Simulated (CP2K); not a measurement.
# C2H5FGeSi (SMILES C#[C][GeH2][SiH2]F) at PM3

What is the energy change on altering one bond length of C2H5FGeSi at PM3? 

The results are computed with CP2K 2026.2.

5 further runs of the same task are left out: 2 that didn't finish, 3 set aside as unsound or not needed.

## (1) The system as given

C2H5FGeSi has 10 atoms, charge 0, and is taken as a singlet. SMILES: `C#[C][GeH2][SiH2]F`. Geometry: a GFN2-xTB relaxation, a rough one for these elements and not checked as a minimum. This is one conformer, not always the lowest.

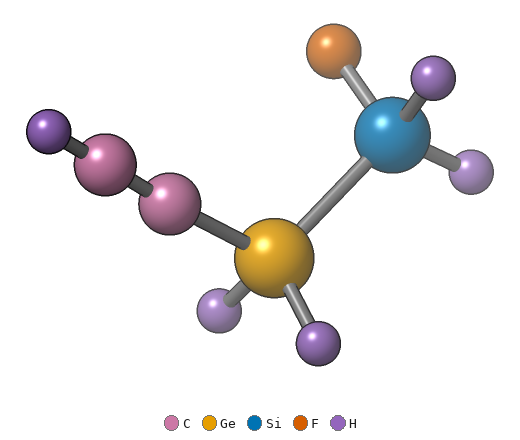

Viewed from a chosen angle; carbon pink, germanium amber, silicon blue, fluorine orange, hydrogen purple.

## (2) A single-point energy at PM3

The input, molecule.inp:

```
&GLOBAL
   PROJECT molecule
   RUN_TYPE ENERGY
   PRINT_LEVEL MEDIUM
&END GLOBAL

&FORCE_EVAL
   METHOD QS
   &DFT
      &QS
         METHOD PM3
         EPS_DEFAULT 1.0E-10
         &SE
            &COULOMB
               CUTOFF [angstrom] 50
               RC_RANGE [angstrom] 0
            &END COULOMB
            &EXCHANGE
               CUTOFF [angstrom] 50
               RC_RANGE [angstrom] 0
            &END EXCHANGE
         &END SE
      &END QS
      &POISSON
         PERIODIC NONE
         POISSON_SOLVER ANALYTIC
      &END POISSON
      &SCF
         SCF_GUESS ATOMIC
         EPS_SCF 1.0E-06
         MAX_SCF 100
         &DIAGONALIZATION
            ALGORITHM STANDARD
         &END DIAGONALIZATION
         &MIXING
            METHOD DIRECT_P_MIXING
            ALPHA 0.4
         &END MIXING
      &END SCF
      &PRINT
         &MOMENTS
            PERIODIC F
            REFERENCE COM
            MAX_MOMENT 1
         &END MOMENTS
         &MO ON
            ENERGIES T
            OCCUPATION_NUMBERS T
            NDIGITS 6
            &EACH
               QS_SCF 0
            &END EACH
            ADD_LAST NUMERIC
         &END MO
         &HIRSHFELD OFF
         &END HIRSHFELD
      &END PRINT
   &END DFT
   &SUBSYS
      &CELL
         ABC 15.3 14.4 13.8
         PERIODIC NONE
      &END CELL
      &COORD
         C      5.969395     5.848950     8.402515
         C      7.079625     5.949080     7.949605
         Ge     8.796805     6.195610     7.176765
         Si     9.016095     8.294150     6.183065
         F      7.943815     8.375510     4.986195
         H      5.004515     5.753690     8.813805
         H      9.761515     5.954180     8.310555
         H      8.986375     4.999780     6.278085
         H      8.655825     9.400220     7.060455
         H     10.295485     8.502910     5.518905
      &END COORD
   &END SUBSYS
&END FORCE_EVAL
```

On the command line:

```
$ OMP_NUM_THREADS=1 cp2k.psmp -i molecule.inp > molecule.out 2>&1
```

Output:

```text
CP2K| version string:                                       CP2K version 2026.2
[...]
 GLOBAL| Method name                                                        CP2K
[...]
 GLOBAL| Run type                                                         ENERGY
[...]
                             - Atoms:                                         10
[...]
                             - Spherical basis functions:                     25
[...]
 Number of electrons:                                                         28
[...]
     1 P_Mix/Diag. 0.40E+00    0.0     0.96015378       -28.0955602722 -2.81E+01
[...]
    18 DIIS/Diag.  0.14E-06    0.0     0.00000037       -33.5582147056 -4.94E-12
  *** SCF run converged in    18 steps ***
  Core-core repulsion energy [eV]:                           1447.34584913191497
  Core Hamiltonian energy [eV]:                             -1474.02902845123231
  Two-electron integral energy [eV]:                        -1772.96456514998476
  Electronic energy [eV]:                                   -2360.51131102622458
  Total energy [eV]:                                         -913.16546189430994
  Atomic reference energy [eV]:                               912.66565664525706
  Heat of formation [kcal/mol]:                               -11.52578376560279
[...]
 SE_DIPOLE| Moment [Debye]         -1.58367484      -0.90542747      -0.23711922
 SE_DIPOLE| Derivative [a.u.]       0.00000000       0.00000000       0.00000000
 ENERGY| Total FORCE_EVAL ( QS ) energy [hartree]            -33.558214705581477
[...]
```

Run time: 1.2 s. Hardware: 1 thread of Intel Xeon Platinum 8375C at 2.90GHz (Ice Lake), shared host; peak memory 0.19 GiB.

## (3) The distorted shape

The input, gas.inp:

```
&GLOBAL
    PROJECT_NAME gas
    RUN_TYPE ENERGY
    PRINT_LEVEL MEDIUM
&END GLOBAL

&FORCE_EVAL
    METHOD Quickstep
    &DFT
        &QS
            METHOD PM3
            EPS_DEFAULT 1.0E-10
            &SE
                &COULOMB
                    CUTOFF [angstrom] 50
                    RC_RANGE [angstrom] 0
                &END COULOMB
                &EXCHANGE
                    CUTOFF [angstrom] 50
                    RC_RANGE [angstrom] 0
                &END EXCHANGE
            &END SE
        &END QS
        &POISSON
            PERIODIC NONE
            POISSON_SOLVER ANALYTIC
        &END POISSON
        &SCF
            SCF_GUESS ATOMIC
            EPS_SCF 1.0E-06
            MAX_SCF 100
            &DIAGONALIZATION
                ALGORITHM STANDARD
            &END DIAGONALIZATION
            &MIXING
                METHOD DIRECT_P_MIXING
                ALPHA 0.4
            &END MIXING
        &END SCF
        &PRINT
            &MOMENTS
                PERIODIC F
                REFERENCE COM
                MAX_MOMENT 1
            &END MOMENTS
            &MO ON
                ENERGIES T
                OCCUPATION_NUMBERS T
                NDIGITS 6
                &EACH
                    QS_SCF 0
                &END EACH
                ADD_LAST NUMERIC
            &END MO
            &HIRSHFELD OFF
            &END HIRSHFELD
        &END PRINT
    &END DFT
    &SUBSYS
        &CELL
            ABC 16.6 14.4 14
            PERIODIC NONE
        &END CELL
        &COORD
            C      5.979697     5.848950     8.568242
            C      7.089927     5.949080     8.115332
            Ge     8.807107     6.195610     7.342492
            Si     9.026397     8.294150     6.348792
            F      7.954117     8.375510     5.151922
            H      5.014817     5.753690     8.979532
            H      9.771817     5.954180     8.476282
            H      8.996677     4.999780     6.443812
            H      8.666127     9.400220     7.226182
            H     11.585183     8.711671     5.020468
        &END COORD
    &END SUBSYS
&END FORCE_EVAL
```

On the command line:

```
$ OMP_NUM_THREADS=1 cp2k.psmp gas.inp > gas.out
```

Output:

```text
CP2K| version string:                                       CP2K version 2026.2
[...]
 GLOBAL| Method name                                                        CP2K
[...]
 GLOBAL| Run type                                                         ENERGY
[...]
                             - Atoms:                                         10
[...]
                             - Spherical basis functions:                     25
[...]
 Number of electrons:                                                         28
[...]
     1 P_Mix/Diag. 0.40E+00    0.0     0.95630738       -28.1539778017 -2.82E+01
[...]
    18 DIIS/Diag.  0.11E-06    0.0     0.00000033       -33.4007651872 -7.58E-12
  *** SCF run converged in    18 steps ***
  Core-core repulsion energy [eV]:                           1415.74867703413020
  Core Hamiltonian energy [eV]:                             -1470.14568456358074
  Two-electron integral energy [eV]:                        -1708.96807016576622
  Electronic energy [eV]:                                   -2324.62971964646385
  Total energy [eV]:                                         -908.88104261233366
  Atomic reference energy [eV]:                               912.66565664525706
  Heat of formation [kcal/mol]:                                87.27527984631065
[...]
 SE_DIPOLE| Moment [Debye]         -0.88913488      -0.86938021      -0.29684607
 SE_DIPOLE| Derivative [a.u.]       0.00000000       0.00000000       0.00000000
 ENERGY| Total FORCE_EVAL ( QS ) energy [hartree]            -33.400765187226902
[...]
```

Wall time 0.99 s (1 thread of Intel Xeon Platinum 8375C at 2.90GHz (Ice Lake), shared host); peak memory 0.18 GiB.

## (4) Results

At PM3:

```
                                                           quantity           value
                                          first shape: total energy    -33.55821 Eh
                                         first shape: dipole moment          1.84 D
                                           first shape: HOMO energy       -10.00 eV
                                     first shape: heat of formation  -11.5 kcal/mol
                                      distorted shape: total energy    -33.40077 Eh
                                     distorted shape: dipole moment          1.28 D
                                       distorted shape: HOMO energy        -8.75 eV
                                 distorted shape: heat of formation   87.3 kcal/mol
energy change with the Si4–H10 bond stretched from 1.457 to 2.913 Å        4.284 eV
```

What this shows: One bond (distorted shape) is far stretched, which a spin-restricted single reference describes badly. With the Si4–H10 bond stretched from 1.457 to 2.913 Å the energy rises by 4.28 eV (413 kJ/mol). The first shape isn't relaxed at this level, so the change isn't measured from a minimum. A restricted reference can't describe the breaking bond well at this length.
